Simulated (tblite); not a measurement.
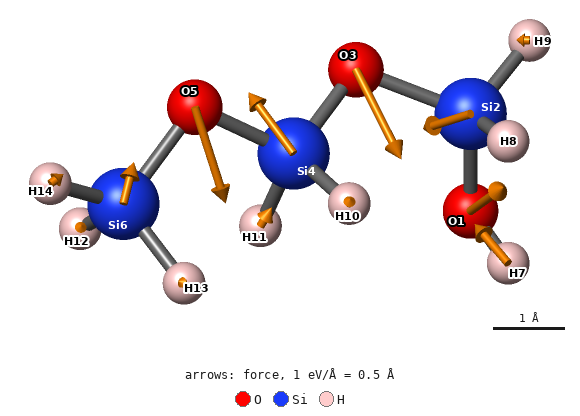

Starting geometry of Si3H8O3 with the computed forces as orange arrows. The picture is a ball-and-stick view, seen at a tilt.

Theory: GFN2-xTB geometry optimisation, gas phase (tblite). 

### What follows when this structure is relaxed?

It isn't relaxed: the largest force vector, on O3, is 3.06 eV/Å. The final displacements follow the starting forces only in part (cosine between the two patterns 0.33). After 156 geometry steps the energy has fallen by 169.1 kJ/mol. The largest move after the best rigid fit is that of H14, 3.07 Å. By element the largest moves are H 3.07 Å, O 2.14 Å, Si 1.96 Å. Among the contacts that change: Si4–Si6 2.732 → 3.143 Å, Si2–Si4 2.747 → 3.115 Å, Si2–O3 1.740 → 1.625 Å, O1–Si2 1.733 → 1.619 Å. Among the angles between lasting bonds that change: Si4–O5–Si6 104.8° → 152.5°, Si2–O3–Si4 106.4° → 148.2°, Si2–O1–H7 109.1° → 121.7°. Among other motions, groups turn about O3–Si4 by about 155°, O5–Si6 by about 155°, Si4–O5 by about 145°.

Time and hardware: the GFN2-xTB geometry optimisation behind this (14 atoms in its input) needed 0.96 s on one thread of Arm Neoverse V2, with a peak memory of 0.18 GiB. The host was shared with other jobs, which can slow a run.
